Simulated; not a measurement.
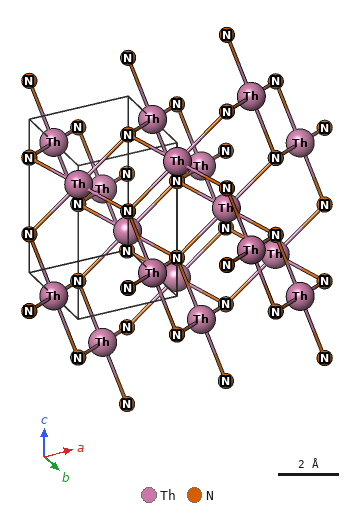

This is the input geometry for a relaxation of solid ThN (built on the PtS type). A ball-and-stick model of the cell of the calculation, repeated 2 × 2 × 1 with one cell outlined, seen from a free direction.

The calculation used DFT LDA, scalar-relativistic, plane waves, PAW.

Input
```yaml
crystal:
  lattice:
    - [3.7211663477, 0.0, 0.0]
    - [0.0, 3.7211663477, 0.0]
    - [0.0, 0.0, 5.8724374319]
  atoms:
    - { symbol: Th, position: [0.0, 0.5, 0.0] }
    - { symbol: Th, position: [0.5, 0.0, 0.5] }
    - { symbol: "N", position: [0.0, 0.0, 0.25] }
    - { symbol: "N", position: [0.0, 0.0, 0.75] }
basis:
  ecutwfc: 420
  ecutrho_ratio: 4
kpoints:
  mp_grid: { grid: [8, 8, 6] }
hamiltonian:
  xc: lda
scf:
  occupations: { method: gaussian, width: 0.05 }
output:
  forces: true
  stress: true
  eigenvalues: true
relax:
  f_tol: 0.01
  max_steps: 40
  cell: { stress_tol: 0.1, fix: [volume] }
```

Command:
```bash
dft run input.yaml --threads 4 --pin off --max-ram 4096MiB --backend cpu --events-out ev --progress --plain --runs-dir out
```

### Predict the outcome.

Over 1 accepted move (3 points after the start) the energy falls by 1.5 meV per atom. All forces vanish by symmetry, so only the cell relaxes. Pressure: −0.89 GPa at the start and −0.97 GPa at the end. The line search rejected the trial step at point 1 of the run. At 1 point the geometry stayed and the basis and grid were re-selected for the new cell (energy shift of 0.1 meV per atom at most each time). The atoms keep their places relative to the cell (all moves are under 0.005 Å). The drawn cell changes at constant volume: a = b 3.721 → 3.702 Å (−0.5 %), c 5.872 → 5.934 Å (+1.0 %). The space group stays P4_2/mmc (No. 131). Cost: 13 s on 4 threads of Arm Neoverse N1, on a shared host, peak memory 0.43 GiB.

The structure at the end:

```xyz
4
Lattice="3.7019 0.0000 0.0000 0.0000 3.7019 0.0000 0.0000 0.0000 5.9337" Properties=species:S:1:pos:R:3 pbc="T T T"
Th    3.7019    1.8510    0.0000
Th    1.8510    3.7019    2.9668
N     3.7019    3.7019    1.4834
N     3.7019    3.7019    4.4503
```

After the run, drawn alike:

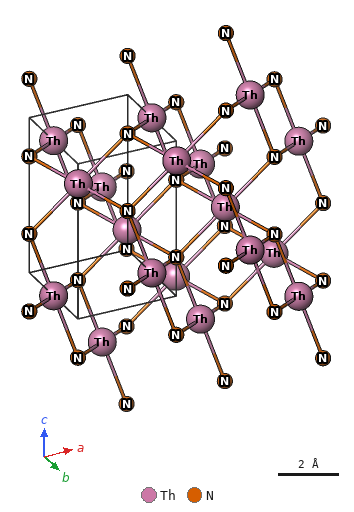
